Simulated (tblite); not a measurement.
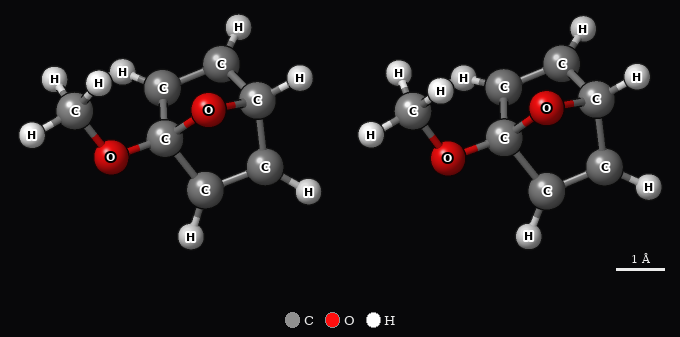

Two geometries of C$_{7}$H$_{8}$O$_{2}$, drawn at one scale. One is the start of a relaxation, the other its converged end. Style: ball-and-stick. Shown at a tilt.

These are results of GFN2-xTB geometry optimisation, gas phase in tblite 0.8.0, not measurements. 

Q: Which of the two is the end point?

A: The right one is the relaxed one. An H atom moves most after the best rigid fit: 0.22 Å. Largest moves by element: H 0.22 Å, C 0.12 Å, O 0.09 Å. Among the contacts that change: C–C 1.469 → 1.548 Å, C–C 1.485 → 1.537 Å, C–H 1.130 → 1.095 Å, C–H 1.106 → 1.071 Å. Bond angles that change, for instance: C–C–H 124.2° → 131.4°, H–C–H 103.3° → 110.1°, C–C–H 129.9° → 123.7°. Over 72 geometry steps the energy falls by 47.5 kJ/mol.

Time and hardware: the GFN2-xTB geometry optimisation behind this (17 atoms in its input) needed 0.45 s of wall time on one thread of Arm Neoverse V1, with a peak memory of 0.18 GiB. The host was shared with other jobs, which can slow a run.
